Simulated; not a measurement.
The calculation's input:

```
crystal:
  periodic: [false, false, false]
  atoms:
    - { symbol: Al, position_ang: [-0.655257, 1.544374, 1.062146] }
    - { symbol: "N", position_ang: [-0.415032, -0.526204, -1.362961] }
    - { symbol: C, position_ang: [0.130907, -0.035093, -2.619619] }
    - { symbol: H, position_ang: [-0.158375, 2.801117, 0.210876] }
    - { symbol: H, position_ang: [-2.087279, 1.354334, 1.76826] }
    - { symbol: H, position_ang: [0.251214, -0.63051, -0.59965] }
    - { symbol: O, position_ang: [0.630073, 0.301767, 1.438277] }
    - { symbol: C, position_ang: [0.62792, -0.749793, 2.405409] }
    - { symbol: H, position_ang: [-1.06743, -1.295193, -1.434739] }
    - { symbol: H, position_ang: [-0.68253, 0.279129, -3.283466] }
    - { symbol: H, position_ang: [0.749269, 0.846953, -2.421972] }
    - { symbol: H, position_ang: [0.750358, -0.768176, -3.163298] }
    - { symbol: H, position_ang: [1.048085, -0.401241, 3.362082] }
    - { symbol: H, position_ang: [-0.383237, -1.149609, 2.600007] }
    - { symbol: H, position_ang: [1.261215, -1.571756, 2.038747] }
basis:
  gaussian: { orbitals: "6-31G" }
hamiltonian:
  xc: pbe0
  dispersion: d4
relax:
  f_tol: 0.03
  max_steps: 50
output:
  orbitals: {}
```

Run with:

```sh
dft run input.yaml --threads 1 --pin off --max-ram 2048MiB --backend cpu --events-out ev --progress --plain --runs-dir out
```

The fields are those of the relaxed geometry.

Theory: RKS PBE0-D4/6-31G.

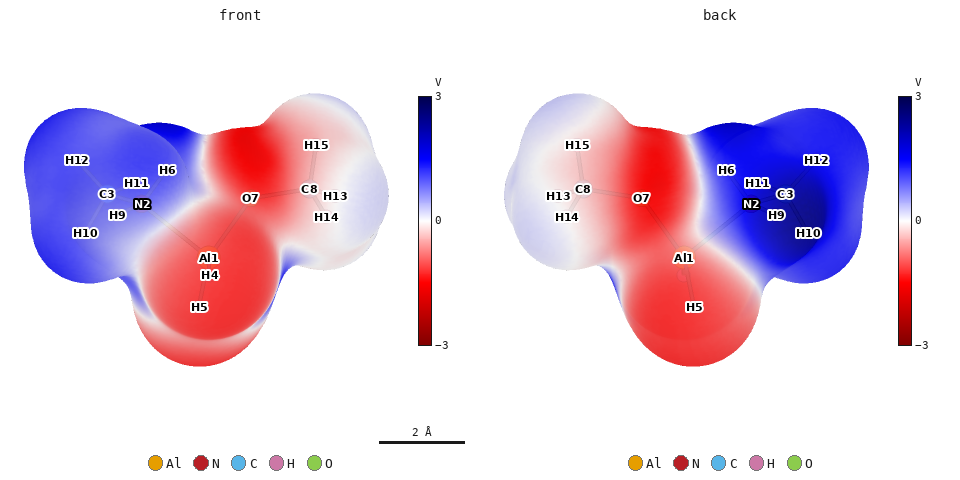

C$_{2}$H$_{10}$AlNO. The molecular electrostatic potential painted on the density surface at 0.002 e/bohr³, seen from the front and from behind; the colour scale runs from red (negative) to blue (positive).

> Which sites attract a positive test charge, and which a negative one?

A positive charge is drawn to the negative regions and a negative charge to the positive ones. The most negative region (about −1.6 V) lies over O7, the most positive (about +2.5 V) over H9. O7 is a likely acceptor of a hydrogen bond.

Timing: the PBE0-D4/6-31G relaxation behind this (15 atoms in its input) took 1.7 min of wall time on one thread of Arm Neoverse V2, with a peak memory of 0.17 GiB. The host was shared with other jobs. The program was a development build.
